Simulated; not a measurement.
## BH$_{4}$Br: frequency calculation

- system: BH$_{4}$Br
- method: RKS revPBE/def2-TZVP

It belongs to a series of runs on one base structure; here: vibrations at the highest image of the band. Figures and captions count atoms from 1; the log counts them from 0 in places.

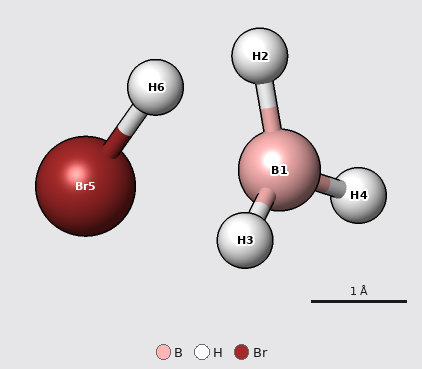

The structure (ball-and-stick view, seen at a tilt; atoms are numbered from 1 in the order of the input). Bond lengths as drawn: Br–H 1.51 Å and B–H 1.20 to 1.23 Å.

## Input file
```yaml
crystal:
  periodic: [false, false, false]
  atoms:
    - { symbol: B, position_ang: [-0.030271, -0.007518, 0.102448] }
    - { symbol: H, position_ang: [-0.039012, 0.387309, 1.27031] }
    - { symbol: H, position_ang: [1.011159, 0.089981, -0.478902] }
    - { symbol: H, position_ang: [-1.097556, -0.100971, -0.430533] }
    - { symbol: Br, position_ang: [0.202492, -2.417461, 0.860694] }
    - { symbol: H, position_ang: [0.089187, -1.03664, 1.465184] }
basis:
  gaussian: { orbitals: def2-TZVP }
hamiltonian:
  xc: revpbe
phonons: {}
```

Hardware: 2 threads of Intel Xeon @ 2.50GHz (Skylake/Cascade Lake), 32 GiB of memory available, shared host.

Launch command:
```bash
dft run input.yaml --threads 2 --pin off --max-ram 3072MiB --backend cpu --events-out ev --progress --plain --runs-dir out
```

## The program's output
```
Engine: dft, x86_64-unknown-linux-gnu
Functional definition: revPBE
  parameter kappa = 1.245
  parameter beta = 0.06672455060314922
  exchange = pbe_x(kappa = kappa, mu = beta*pi^2/3)
  correlation = pbe_c(beta = beta)
721 factors; their error is unknown
mean field evaluation 1: about -70775.8502 eV, gradient 3.8e1 eV
mean field evaluation 2: about -70768.7660 eV, gradient 5.8e1 eV
mean field evaluation 4: about -70780.6213 eV, gradient 3.9e0 eV
mean field evaluation 8: about -70780.6562 eV, gradient 2.6e-2 eV
mean field evaluation 16: about -70780.6267 eV, gradient 8.9e-5 eV
mean field -70780.62668452 eV, -2601.1400538241 hartree, gradient 2.0e-5 eV, S^2 0.000000; 0 other end points of the search recorded, 0 dependent functions left out
the calculation of the forces begins
reference -70780.62672991 eV, -2601.1400554924 hartree; 22, 22 occupied and 81, 81 virtual orbitals, 721 factors
these checks for a lower state are left out or cut short: stability, starts, cluster_reference, orbital_swaps, neighbouring_geometries, increment
721 factors; their error is unknown
mean field -70780.62655517 eV, -2601.1400490708 hartree, gradient 3.0e-6 eV, S^2 0.000000; 0 other end points of the search recorded, 0 dependent functions left out
[... from here on the field's lines of each further geometry are left out, up to the last ...]
the calculation of the forces begins
reference -70780.62672444 eV, -2601.1400552911 hartree; 22, 22 occupied and 81, 81 virtual orbitals, 721 factors
these checks for a lower state are left out or cut short: stability, starts, cluster_reference, orbital_swaps, neighbouring_geometries, increment
721 factors; their error is unknown
mean field -70780.62665677 eV, -2601.1400528045 hartree, gradient 2.1e-6 eV, S^2 0.000000; 0 other end points of the search recorded, 0 dependent functions left out
the calculation of the forces begins
reference -70780.62670217 eV, -2601.1400544727 hartree; 22, 22 occupied and 81, 81 virtual orbitals, 721 factors
WARN: phonons: modes at or below zero, which the zero-point energy, F, S and C_V leave out: 1, the lowest at -196.09 cm⁻¹. A minimum has none, and a first-order saddle one
Total energy: -70780.62672991 eV, -2601.1400554924 hartree
Atom 0 at    -0.030271    -0.007518     0.102448 Å, force    -0.001573     0.002848    -0.019528 eV/Å
Atom 1 at    -0.039012     0.387309     1.270310 Å, force    -0.001109     0.002456     0.006216 eV/Å
Atom 2 at     1.011159     0.089981    -0.478902 Å, force    -0.009532    -0.003191     0.006181 eV/Å
Atom 3 at    -1.097556    -0.100971    -0.430533 Å, force     0.009515     0.001213     0.003667 eV/Å
Atom 4 at     0.202492    -2.417461     0.860694 Å, force     0.000135    -0.001611    -0.000991 eV/Å
Atom 5 at     0.089187    -1.036640     1.465184 Å, force     0.002564    -0.001715     0.004455 eV/Å
Dipole moment:     0.003297    -0.005029     0.137318 e Å
Vibrations: -196.09 361.82 466.36 585.28 760.78 1074.57 1094.67 1139.91 1865.11 2375.63 2571.29 2672.95 cm⁻¹, zero-point energy 0.927921 eV
```

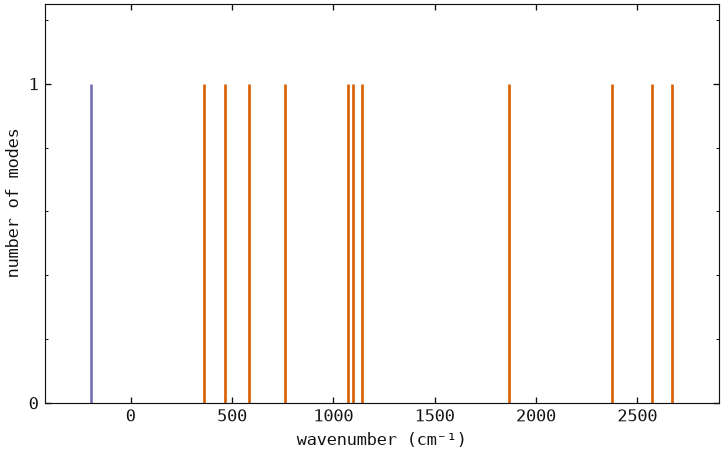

Harmonic vibrational wavenumbers from the force constants; neighbouring modes closer than 13 cm⁻¹ are counted in one stick, and imaginary ones are drawn at negative wavenumbers. 12 modes from 196i to 2673 cm⁻¹, 1 imaginary beyond 8i (196i cm⁻¹): a first-order saddle point, if the geometry is stationary.

## Summary

```json
{"quantity": "outcome", "value": "converged"}
{"quantity": "total energy", "value": "−70780.6267 eV"}
{"quantity": "mean-field energy", "value": "−70780.6267 eV"}
{"quantity": "largest force (length of the vector)", "value": "0.020 eV/Å"}
{"quantity": "wall time", "value": "46 s (CPU time 86 s)"}
{"quantity": "peak memory", "value": "0.14 GiB"}
```
